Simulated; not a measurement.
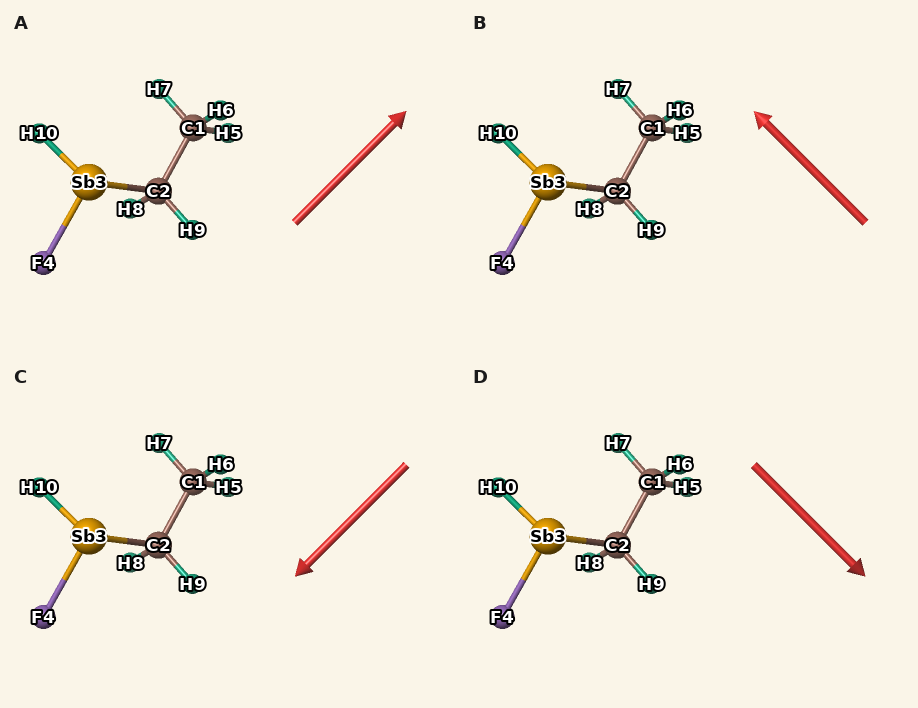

The same molecule four times, each with an arrow. The geometry was computed by an optimisation with PBE-D4/def2-SVP. No frequency run is at hand to confirm it as a minimum. Method: RKS PBE-D4/def2-SVP, core potentials on Sb.

Which arrow points along the dipole moment, from the negative to the positive end?

Answer. A. The dipole moment is 2.62 D; it points from the side of F4 to the side of H6 (the outermost atoms at the two ends).

Time and hardware: the run behind this (10 atoms in its input) took 20 s of wall time on 4 threads (processor not recorded). The program was a development build.
